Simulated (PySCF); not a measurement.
## Electronic structure of C6H11N in real space

```xyz
18

C     2.6943   -0.8273   -0.2304
C     1.4995    0.0044    0.2102
N     0.2693   -0.5652   -0.3300
C    -0.8902    0.1313    0.0373
C    -1.8682   -0.1439    1.1395
C    -2.3315    0.0461   -0.2733
C    -1.6059    1.3408   -0.5105
H     3.6052   -0.4503    0.2269
H     2.5534   -1.8634    0.0652
H     2.8087   -0.7869   -1.3120
H     1.4092   -0.0155    1.2998
H     1.6406    1.0543   -0.0978
H     0.3388   -0.6566   -1.3404
H    -2.0740    0.6302    1.8713
H    -1.8902   -1.1481    1.5419
H    -2.9512   -0.5501   -0.9064
H    -1.8135    2.1873    0.1354
H    -1.4029    1.6192   -1.5383
```

Geometry: GFN2-xTB.

Theory: PBE0/def2-SVPD, SCF density, gas phase (PySCF 2.14.0).

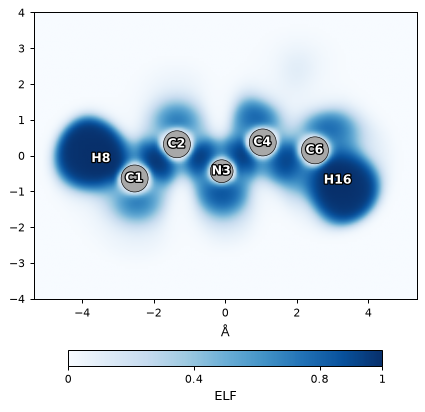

Figure 1. ELF on the plane of atoms C1, C2 and N3. Grey discs cover the atomic cores.

Interpret the plot.

- The section cuts through C, N and H sites.
- C–N (1.40 Å): the ELF peaks at about 0.95 between the atoms, as expected for a covalent bond.
- C–C (1.48 Å): the ELF peaks at about 0.75 between the atoms; a covalent bond.
- C–N (1.46 Å): the ELF peaks at about 0.95 between the atoms (a covalent bond).
- C–C (1.52 Å): the ELF peaks at about 0.95 between the atoms (localised, covalent bonding).
- C–H (1.07 Å): the ELF climbs to about 1 towards the hydrogen, as it does in any bond to H: a covalent bond by its length.

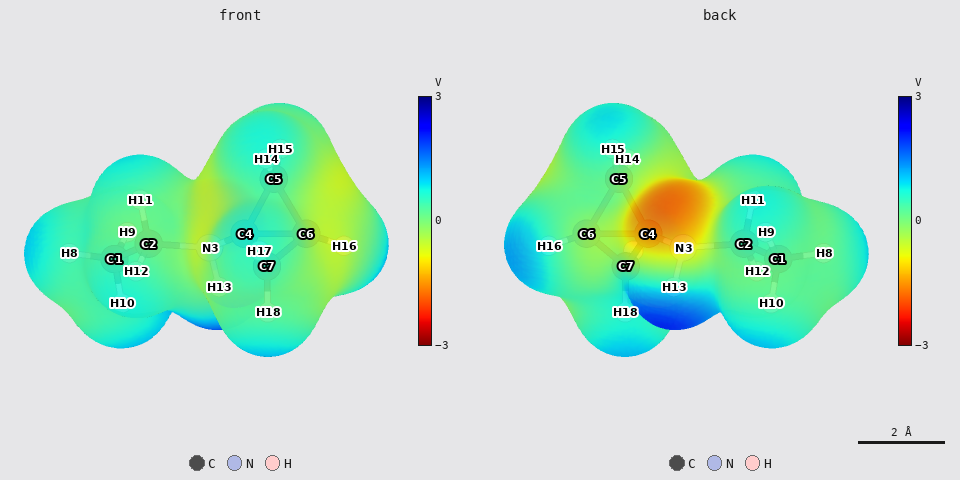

Figure 2. The electrostatic potential painted on the density surface at 0.004 e/bohr³, seen from the front and from behind; red is negative and blue positive.

Which sites attract a positive test charge, and which a negative one?

A positive charge is drawn to the negative regions and a negative charge to the positive ones. The most negative region (about −1.8 V) lies over N3, the most positive (about +2.0 V) over H13. N3 is a likely acceptor of a hydrogen bond.

The TDDFT PBE0/def2-SVPD run behind this (18 atoms in its input) took 98 s (wall time) on one thread of Intel Xeon at 2.5 GHz, with a peak memory of 0.85 GiB. The host was shared with other jobs, which can slow a run.
